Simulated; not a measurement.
Run report: CH$_{5}$ClFGa, molecular dynamics (part 1 of 3)

The run: molecular dynamics of CH$_{5}$ClFGa. Method and program: RKS PBE-D4/def2-SVP.

It belongs to a series of runs on one base structure; here: dynamics from the highest image of the converged band. Figures and captions count atoms from 1; the log counts them from 0 in places.

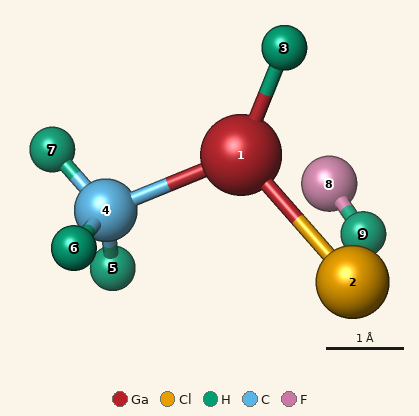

Fig. 1: The structure as given in the input (ball-and-stick view, seen at a tilt; atoms are numbered from 1 in the order of the input). Sticks mark near contacts.

Summary

| quantity | value |
| --- | --- |
| outcome | finished |
| mean temperature over the second half | 156 K |
| trajectory | 200 steps, 100 fs |
| ensemble | nve |
| temperature in the input | 300.0 K |
| time step | 0.5 fs |
| potential energy (last step) | −68707.0106 eV |
| mean-field energy (last step) | −68706.8349 eV |
| largest force (length of the vector) (last step) | 2.131 eV/Å |
| hardware | 2 threads of Arm Neoverse V1, 24 GiB of memory available, shared host |
| wall time | 5.9 min (CPU time 11 min) |
| peak memory | 0.15 GiB |

Remarks

So short a trajectory is not equilibrated.

The input
```yaml
crystal:
  periodic: [false, false, false]
  atoms:
    - { symbol: Ga, position_ang: [0.029202, -0.02646, -0.049965] }
    - { symbol: Cl, position_ang: [-0.176841, 0.164034, 2.223255] }
    - { symbol: H, position_ang: [1.510451, 0.236292, -0.491083] }
    - { symbol: C, position_ang: [-1.721495, 0.015149, -0.931002] }
    - { symbol: H, position_ang: [-2.364342, -0.787085, -0.51909] }
    - { symbol: H, position_ang: [-2.208284, 0.989765, -0.725848] }
    - { symbol: H, position_ang: [-1.631685, -0.115438, -2.026889] }
    - { symbol: F, position_ang: [0.178187, -2.114643, 0.667532] }
    - { symbol: H, position_ang: [0.069109, -1.673114, 1.542092] }
basis:
  gaussian: { orbitals: def2-SVP }
hamiltonian:
  xc: pbe
  dispersion: d4
md:
  timestep: 0.5
  n_steps: 200
  ensemble: nve
  temperature: 300.0
  initial_velocities: maxwell_boltzmann
  seed: 7263
```

Run as:
```bash
dft run input.yaml --threads 2 --pin off --max-ram 3072MiB --backend cpu --events-out ev --progress --plain --runs-dir out
```

The program's output
```
Engine: dft, aarch64-unknown-linux-gnu
Functional definition: PBE
  parameter kappa = 0.804
  parameter beta = 0.06672455060314922
  exchange = pbe_x(kappa = kappa, mu = beta*pi^2/3)
  correlation = pbe_c(beta = beta)
1146 factors; their error is unknown
mean field evaluation 1: about -68697.9593 eV, gradient 6.6e1 eV
mean field evaluation 2: about -68680.9434 eV, gradient 1.0e2 eV
mean field evaluation 4: about -68706.9992 eV, gradient 6.5e0 eV
mean field evaluation 8: about -68707.0847 eV, gradient 3.1e-1 eV
mean field evaluation 16: about -68707.0310 eV, gradient 4.3e-4 eV
mean field -68707.03103913 eV, -2524.9368193898 hartree, gradient 2.7e-5 eV, S^2 0.000000; 0 other end points of the search recorded, 0 dependent functions left out
the calculation of the forces begins
reference -68707.03107754 eV, -2524.9368208013 hartree; 34, 34 occupied and 69, 69 virtual orbitals, 1146 factors
md step     0: t =     0.00 fs  T =   300.0 K  F+E_penalty+E_count = -68707.20710341 eV  E_kin = 0.271446 eV  conserved = -68706.93565741 eV  (28 SCF iters)
these checks for a lower state are left out or cut short: starts, cluster_reference, orbital_swaps, neighbouring_geometries, increment
1146 factors; their error is unknown
mean field -68707.02680678 eV, -2524.9366638537 hartree, gradient 1.4e-5 eV, S^2 0.000000; 0 other end points of the search recorded, 0 dependent functions left out
the calculation of the forces begins
reference -68707.02684518 eV, -2524.9366652649 hartree; 34, 34 occupied and 69, 69 virtual orbitals, 1146 factors
md step     1: t =     0.50 fs  T =   295.5 K  F+E_penalty+E_count = -68707.20298269 eV  E_kin = 0.267382 eV  conserved = -68706.93560090 eV  (29 SCF iters)
[... from here on the SCF iterations and repeated set-up lines of each step are left out, up to the last step ...]
md step     2: t =     1.00 fs  T =   283.3 K  F+E_penalty+E_count = -68707.19176655 eV  E_kin = 0.256367 eV  conserved = -68706.93539914 eV  (29 SCF iters)
md step     3: t =     1.50 fs  T =   267.0 K  F+E_penalty+E_count = -68707.17668401 eV  E_kin = 0.241570 eV  conserved = -68706.93511353 eV  (28 SCF iters)
md step     4: t =     2.00 fs  T =   251.3 K  F+E_penalty+E_count = -68707.16222397 eV  E_kin = 0.227373 eV  conserved = -68706.93485064 eV  (29 SCF iters)
md step     5: t =     2.50 fs  T =   240.7 K  F+E_penalty+E_count = -68707.15248511 eV  E_kin = 0.217768 eV  conserved = -68706.93471706 eV  (28 SCF iters)
md step     6: t =     3.00 fs  T =   237.4 K  F+E_penalty+E_count = -68707.14954911 eV  E_kin = 0.214785 eV  conserved = -68706.93476431 eV  (29 SCF iters)
md step     7: t =     3.50 fs  T =   240.6 K  F+E_penalty+E_count = -68707.15270158 eV  E_kin = 0.217742 eV  conserved = -68706.93495987 eV  (28 SCF iters)
md step     8: t =     4.00 fs  T =   247.2 K  F+E_penalty+E_count = -68707.15890906 eV  E_kin = 0.223697 eV  conserved = -68706.93521186 eV  (28 SCF iters)
md step     9: t =     4.50 fs  T =   252.9 K  F+E_penalty+E_count = -68707.16421869 eV  E_kin = 0.228799 eV  conserved = -68706.93541935 eV  (29 SCF iters)
md step    10: t =     5.00 fs  T =   254.0 K  F+E_penalty+E_count = -68707.16531357 eV  E_kin = 0.229796 eV  conserved = -68706.93551735 eV  (28 SCF iters)
md step    11: t =     5.50 fs  T =   248.7 K  F+E_penalty+E_count = -68707.16055328 eV  E_kin = 0.225063 eV  conserved = -68706.93548994 eV  (29 SCF iters)
md step    12: t =     6.00 fs  T =   237.5 K  F+E_penalty+E_count = -68707.15026850 eV  E_kin = 0.214908 eV  conserved = -68706.93536000 eV  (29 SCF iters)
md step    13: t =     6.50 fs  T =   222.4 K  F+E_penalty+E_count = -68707.13643545 eV  E_kin = 0.201264 eV  conserved = -68706.93517189 eV  (28 SCF iters)
md step    14: t =     7.00 fs  T =   206.7 K  F+E_penalty+E_count = -68707.12197991 eV  E_kin = 0.187001 eV  conserved = -68706.93497900 eV  (28 SCF iters)
md step    15: t =     7.50 fs  T =   193.5 K  F+E_penalty+E_count = -68707.10992499 eV  E_kin = 0.175092 eV  conserved = -68706.93483308 eV  (29 SCF iters)
md step    16: t =     8.00 fs  T =   185.4 K  F+E_penalty+E_count = -68707.10255848 eV  E_kin = 0.167783 eV  conserved = -68706.93477500 eV  (29 SCF iters)
md step    17: t =     8.50 fs  T =   183.4 K  F+E_penalty+E_count = -68707.10078313 eV  E_kin = 0.165959 eV  conserved = -68706.93482433 eV  (29 SCF iters)
md step    18: t =     9.00 fs  T =   186.6 K  F+E_penalty+E_count = -68707.10381226 eV  E_kin = 0.168840 eV  conserved = -68706.93497221 eV  (29 SCF iters)
md step    19: t =     9.50 fs  T =   192.5 K  F+E_penalty+E_count = -68707.10932106 eV  E_kin = 0.174141 eV  conserved = -68706.93518029 eV  (28 SCF iters)
md step    20: t =    10.00 fs  T =   197.5 K  F+E_penalty+E_count = -68707.11406233 eV  E_kin = 0.178674 eV  conserved = -68706.93538850 eV  (29 SCF iters)
md step    21: t =    10.50 fs  T =   198.2 K  F+E_penalty+E_count = -68707.11482891 eV  E_kin = 0.179301 eV  conserved = -68706.93552763 eV  (28 SCF iters)
md step    22: t =    11.00 fs  T =   192.3 K  F+E_penalty+E_count = -68707.10954115 eV  E_kin = 0.174002 eV  conserved = -68706.93553956 eV  (29 SCF iters)
md step    23: t =    11.50 fs  T =   179.9 K  F+E_penalty+E_count = -68707.09814055 eV  E_kin = 0.162740 eV  conserved = -68706.93540051 eV  (29 SCF iters)
md step    24: t =    12.00 fs  T =   163.3 K  F+E_penalty+E_count = -68707.08291874 eV  E_kin = 0.147776 eV  conserved = -68706.93514267 eV  (28 SCF iters)
md step    25: t =    12.50 fs  T =   147.1 K  F+E_penalty+E_count = -68707.06796975 eV  E_kin = 0.133112 eV  conserved = -68706.93485756 eV  (28 SCF iters)
md step    26: t =    13.00 fs  T =   136.0 K  F+E_penalty+E_count = -68707.05775440 eV  E_kin = 0.123090 eV  conserved = -68706.93466403 eV  (21 SCF iters)
md step    27: t =    13.50 fs  T =   133.3 K  F+E_penalty+E_count = -68707.05527981 eV  E_kin = 0.120631 eV  conserved = -68706.93464892 eV  (22 SCF iters)
md step    28: t =    14.00 fs  T =   139.2 K  F+E_penalty+E_count = -68707.06078373 eV  E_kin = 0.125967 eV  conserved = -68706.93481715 eV  (22 SCF iters)
md step    29: t =    14.50 fs  T =   150.9 K  F+E_penalty+E_count = -68707.07165512 eV  E_kin = 0.136564 eV  conserved = -68706.93509081 eV  (28 SCF iters)
md step    30: t =    15.00 fs  T =   163.8 K  F+E_penalty+E_count = -68707.08360765 eV  E_kin = 0.148251 eV  conserved = -68706.93535713 eV  (29 SCF iters)
md step    31: t =    15.50 fs  T =   173.4 K  F+E_penalty+E_count = -68707.09240807 eV  E_kin = 0.156883 eV  conserved = -68706.93552496 eV  (28 SCF iters)
md step    32: t =    16.00 fs  T =   176.6 K  F+E_penalty+E_count = -68707.09530548 eV  E_kin = 0.159749 eV  conserved = -68706.93555609 eV  (28 SCF iters)
md step    33: t =    16.50 fs  T =   172.6 K  F+E_penalty+E_count = -68707.09167841 eV  E_kin = 0.156217 eV  conserved = -68706.93546149 eV  (29 SCF iters)
md step    34: t =    17.00 fs  T =   163.2 K  F+E_penalty+E_count = -68707.08290934 eV  E_kin = 0.147626 eV  conserved = -68706.93528291 eV  (29 SCF iters)
md step    35: t =    17.50 fs  T =   151.0 K  F+E_penalty+E_count = -68707.07174806 eV  E_kin = 0.136673 eV  conserved = -68706.93507514 eV  (29 SCF iters)
md step    36: t =    18.00 fs  T =   139.9 K  F+E_penalty+E_count = -68707.06144280 eV  E_kin = 0.126549 eV  conserved = -68706.93489345 eV  (29 SCF iters)
md step    37: t =    18.50 fs  T =   132.7 K  F+E_penalty+E_count = -68707.05484941 eV  E_kin = 0.120065 eV  conserved = -68706.93478484 eV  (29 SCF iters)
md step    38: t =    19.00 fs  T =   131.4 K  F+E_penalty+E_count = -68707.05367977 eV  E_kin = 0.118902 eV  conserved = -68706.93477802 eV  (29 SCF iters)
md step    39: t =    19.50 fs  T =   136.1 K  F+E_penalty+E_count = -68707.05804154 eV  E_kin = 0.123165 eV  conserved = -68706.93487673 eV  (28 SCF iters)
md step    40: t =    20.00 fs  T =   145.1 K  F+E_penalty+E_count = -68707.06638384 eV  E_kin = 0.131327 eV  conserved = -68706.93505675 eV  (29 SCF iters)
md step    41: t =    20.50 fs  T =   155.4 K  F+E_penalty+E_count = -68707.07589116 eV  E_kin = 0.140622 eV  conserved = -68706.93526957 eV  (29 SCF iters)
md step    42: t =    21.00 fs  T =   163.4 K  F+E_penalty+E_count = -68707.08326277 eV  E_kin = 0.147811 eV  conserved = -68706.93545176 eV  (29 SCF iters)
md step    43: t =    21.50 fs  T =   166.0 K  F+E_penalty+E_count = -68707.08571636 eV  E_kin = 0.150176 eV  conserved = -68706.93554073 eV  (29 SCF iters)
md step    44: t =    22.00 fs  T =   161.9 K  F+E_penalty+E_count = -68707.08196409 eV  E_kin = 0.146470 eV  conserved = -68706.93549444 eV  (29 SCF iters)
md step    45: t =    22.50 fs  T =   152.0 K  F+E_penalty+E_count = -68707.07283987 eV  E_kin = 0.137525 eV  conserved = -68706.93531440 eV  (29 SCF iters)
md step    46: t =    23.00 fs  T =   139.4 K  F+E_penalty+E_count = -68707.06123537 eV  E_kin = 0.126177 eV  conserved = -68706.93505887 eV  (28 SCF iters)
md step    47: t =    23.50 fs  T =   128.6 K  F+E_penalty+E_count = -68707.05116200 eV  E_kin = 0.116331 eV  conserved = -68706.93483125 eV  (29 SCF iters)
md step    48: t =    24.00 fs  T =   123.1 K  F+E_penalty+E_count = -68707.04615245 eV  E_kin = 0.111417 eV  conserved = -68706.93473497 eV  (28 SCF iters)
md step    49: t =    24.50 fs  T =   124.8 K  F+E_penalty+E_count = -68707.04769437 eV  E_kin = 0.112879 eV  conserved = -68706.93481574 eV  (29 SCF iters)
md step    50: t =    25.00 fs  T =   132.1 K  F+E_penalty+E_count = -68707.05453836 eV  E_kin = 0.119504 eV  conserved = -68706.93503484 eV  (29 SCF iters)
md step    51: t =    25.50 fs  T =   141.4 K  F+E_penalty+E_count = -68707.06327422 eV  E_kin = 0.127979 eV  conserved = -68706.93529482 eV  (29 SCF iters)
md step    52: t =    26.00 fs  T =   148.4 K  F+E_penalty+E_count = -68707.06981241 eV  E_kin = 0.134319 eV  conserved = -68706.93549314 eV  (28 SCF iters)
md step    53: t =    26.50 fs  T =   149.6 K  F+E_penalty+E_count = -68707.07096263 eV  E_kin = 0.135394 eV  conserved = -68706.93556829 eV  (29 SCF iters)
md step    54: t =    27.00 fs  T =   143.6 K  F+E_penalty+E_count = -68707.06542540 eV  E_kin = 0.129915 eV  conserved = -68706.93551082 eV  (29 SCF iters)
md step    55: t =    27.50 fs  T =   131.1 K  F+E_penalty+E_count = -68707.05398829 eV  E_kin = 0.118638 eV  conserved = -68706.93535068 eV  (28 SCF iters)
md step    56: t =    28.00 fs  T =   114.9 K  F+E_penalty+E_count = -68707.03909015 eV  E_kin = 0.103952 eV  conserved = -68706.93513804 eV  (29 SCF iters)
md step    57: t =    28.50 fs  T =    98.5 K  F+E_penalty+E_count = -68707.02403976 eV  E_kin = 0.089111 eV  conserved = -68706.93492876 eV  (29 SCF iters)
md step    58: t =    29.00 fs  T =    85.5 K  F+E_penalty+E_count = -68707.01212710 eV  E_kin = 0.077354 eV  conserved = -68706.93477299 eV  (29 SCF iters)
md step    59: t =    29.50 fs  T =    78.6 K  F+E_penalty+E_count = -68707.00580552 eV  E_kin = 0.071097 eV  conserved = -68706.93470885 eV  (29 SCF iters)
md step    60: t =    30.00 fs  T =    78.8 K  F+E_penalty+E_count = -68707.00608213 eV  E_kin = 0.071328 eV  conserved = -68706.93475378 eV  (29 SCF iters)
md step    61: t =    30.50 fs  T =    85.5 K  F+E_penalty+E_count = -68707.01224512 eV  E_kin = 0.077346 eV  conserved = -68706.93489900 eV  (29 SCF iters)
md step    62: t =    31.00 fs  T =    96.0 K  F+E_penalty+E_count = -68707.02200818 eV  E_kin = 0.086898 eV  conserved = -68706.93511030 eV  (29 SCF iters)
md step    63: t =    31.50 fs  T =   106.9 K  F+E_penalty+E_count = -68707.03206720 eV  E_kin = 0.096734 eV  conserved = -68706.93533297 eV  (29 SCF iters)
md step    64: t =    32.00 fs  T =   114.4 K  F+E_penalty+E_count = -68707.03897736 eV  E_kin = 0.103475 eV  conserved = -68706.93550281 eV  (29 SCF iters)
md step    65: t =    32.50 fs  T =   115.6 K  F+E_penalty+E_count = -68707.04017223 eV  E_kin = 0.104612 eV  conserved = -68706.93556071 eV  (28 SCF iters)
md step    66: t =    33.00 fs  T =   109.9 K  F+E_penalty+E_count = -68707.03487358 eV  E_kin = 0.099399 eV  conserved = -68706.93547451 eV  (29 SCF iters)
md step    67: t =    33.50 fs  T =    98.7 K  F+E_penalty+E_count = -68707.02456130 eV  E_kin = 0.089302 eV  conserved = -68706.93525950 eV  (29 SCF iters)
md step    68: t =    34.00 fs  T =    85.9 K  F+E_penalty+E_count = -68707.01268464 eV  E_kin = 0.077695 eV  conserved = -68706.93498921 eV  (29 SCF iters)
md step    69: t =    34.50 fs  T =    76.0 K  F+E_penalty+E_count = -68707.00349555 eV  E_kin = 0.068721 eV  conserved = -68706.93477407 eV  (28 SCF iters)
md step    70: t =    35.00 fs  T =    72.5 K  F+E_penalty+E_count = -68707.00034596 eV  E_kin = 0.065636 eV  conserved = -68706.93471033 eV  (29 SCF iters)
md step    71: t =    35.50 fs  T =    76.7 K  F+E_penalty+E_count = -68707.00423233 eV  E_kin = 0.069408 eV  conserved = -68706.93482470 eV  (29 SCF iters)
md step    72: t =    36.00 fs  T =    86.6 K  F+E_penalty+E_count = -68707.01339154 eV  E_kin = 0.078333 eV  conserved = -68706.93505899 eV  (28 SCF iters)
md step    73: t =    36.50 fs  T =    98.2 K  F+E_penalty+E_count = -68707.02417020 eV  E_kin = 0.088863 eV  conserved = -68706.93530760 eV  (28 SCF iters)
md step    74: t =    37.00 fs  T =   107.4 K  F+E_penalty+E_count = -68707.03263329 eV  E_kin = 0.097159 eV  conserved = -68706.93547450 eV  (29 SCF iters)
md step    75: t =    37.50 fs  T =   111.1 K  F+E_penalty+E_count = -68707.03606088 eV  E_kin = 0.100549 eV  conserved = -68706.93551166 eV  (29 SCF iters)
md step    76: t =    38.00 fs  T =   108.7 K  F+E_penalty+E_count = -68707.03373833 eV  E_kin = 0.098315 eV  conserved = -68706.93542327 eV  (29 SCF iters)
md step    77: t =    38.50 fs  T =   101.3 K  F+E_penalty+E_count = -68707.02693793 eV  E_kin = 0.091689 eV  conserved = -68706.93524920 eV  (29 SCF iters)
md step    78: t =    39.00 fs  T =    92.0 K  F+E_penalty+E_count = -68707.01831916 eV  E_kin = 0.083274 eV  conserved = -68706.93504539 eV  (28 SCF iters)
md step    79: t =    39.50 fs  T =    84.2 K  F+E_penalty+E_count = -68707.01105153 eV  E_kin = 0.076183 eV  conserved = -68706.93486838 eV  (29 SCF iters)
md step    80: t =    40.00 fs  T =    80.8 K  F+E_penalty+E_count = -68707.00791038 eV  E_kin = 0.073146 eV  conserved = -68706.93476436 eV  (29 SCF iters)
md step    81: t =    40.50 fs  T =    83.7 K  F+E_penalty+E_count = -68707.01053092 eV  E_kin = 0.075770 eV  conserved = -68706.93476093 eV  (28 SCF iters)
md step    82: t =    41.00 fs  T =    92.9 K  F+E_penalty+E_count = -68707.01896318 eV  E_kin = 0.084102 eV  conserved = -68706.93486119 eV  (28 SCF iters)
md step    83: t =    41.50 fs  T =   106.7 K  F+E_penalty+E_count = -68707.03162181 eV  E_kin = 0.096579 eV  conserved = -68706.93504259 eV  (29 SCF iters)
md step    84: t =    42.00 fs  T =   122.0 K  F+E_penalty+E_count = -68707.04564959 eV  E_kin = 0.110389 eV  conserved = -68706.93526105 eV  (28 SCF iters)
md step    85: t =    42.50 fs  T =   135.0 K  F+E_penalty+E_count = -68707.05762908 eV  E_kin = 0.122170 eV  conserved = -68706.93545870 eV  (29 SCF iters)
md step    86: t =    43.00 fs  T =   142.5 K  F+E_penalty+E_count = -68707.06450944 eV  E_kin = 0.128935 eV  conserved = -68706.93557464 eV  (27 SCF iters)
md step    87: t =    43.50 fs  T =   142.6 K  F+E_penalty+E_count = -68707.06456209 eV  E_kin = 0.129001 eV  conserved = -68706.93556119 eV  (27 SCF iters)
md step    88: t =    44.00 fs  T =   135.6 K  F+E_penalty+E_count = -68707.05810844 eV  E_kin = 0.122705 eV  conserved = -68706.93540385 eV  (30 SCF iters)
md step    89: t =    44.50 fs  T =   124.4 K  F+E_penalty+E_count = -68707.04770274 eV  E_kin = 0.112562 eV  conserved = -68706.93514100 eV  (29 SCF iters)
md step    90: t =    45.00 fs  T =   113.4 K  F+E_penalty+E_count = -68707.03749220 eV  E_kin = 0.102627 eV  conserved = -68706.93486536 eV  (29 SCF iters)
md step    91: t =    45.50 fs  T =   107.3 K  F+E_penalty+E_count = -68707.03176686 eV  E_kin = 0.097075 eV  conserved = -68706.93469161 eV  (29 SCF iters)
md step    92: t =    46.00 fs  T =   108.9 K  F+E_penalty+E_count = -68707.03321152 eV  E_kin = 0.098513 eV  conserved = -68706.93469807 eV  (28 SCF iters)
md step    93: t =    46.50 fs  T =   118.1 K  F+E_penalty+E_count = -68707.04173118 eV  E_kin = 0.106852 eV  conserved = -68706.93487900 eV  (29 SCF iters)
md step    94: t =    47.00 fs  T =   131.9 K  F+E_penalty+E_count = -68707.05453055 eV  E_kin = 0.119381 eV  conserved = -68706.93514976 eV  (29 SCF iters)
md step    95: t =    47.50 fs  T =   145.9 K  F+E_penalty+E_count = -68707.06739022 eV  E_kin = 0.131994 eV  conserved = -68706.93539647 eV  (29 SCF iters)
md step    96: t =    48.00 fs  T =   155.7 K  F+E_penalty+E_count = -68707.07640590 eV  E_kin = 0.140873 eV  conserved = -68706.93553337 eV  (29 SCF iters)
md step    97: t =    48.50 fs  T =   158.9 K  F+E_penalty+E_count = -68707.07933759 eV  E_kin = 0.143808 eV  conserved = -68706.93552994 eV  (29 SCF iters)
md step    98: t =    49.00 fs  T =   155.5 K  F+E_penalty+E_count = -68707.07612548 eV  E_kin = 0.140719 eV  conserved = -68706.93540683 eV  (29 SCF iters)
md step    99: t =    49.50 fs  T =   147.4 K  F+E_penalty+E_count = -68707.06861070 eV  E_kin = 0.133396 eV  conserved = -68706.93521471 eV  (29 SCF iters)
md step   100: t =    50.00 fs  T =   137.9 K  F+E_penalty+E_count = -68707.05975932 eV  E_kin = 0.124745 eV  conserved = -68706.93501411 eV  (29 SCF iters)
md step   101: t =    50.50 fs  T =   130.2 K  F+E_penalty+E_count = -68707.05270673 eV  E_kin = 0.117846 eV  conserved = -68706.93486040 eV  (29 SCF iters)
md step   102: t =    51.00 fs  T =   127.2 K  F+E_penalty+E_count = -68707.04987112 eV  E_kin = 0.115078 eV  conserved = -68706.93479318 eV  (27 SCF iters)
```
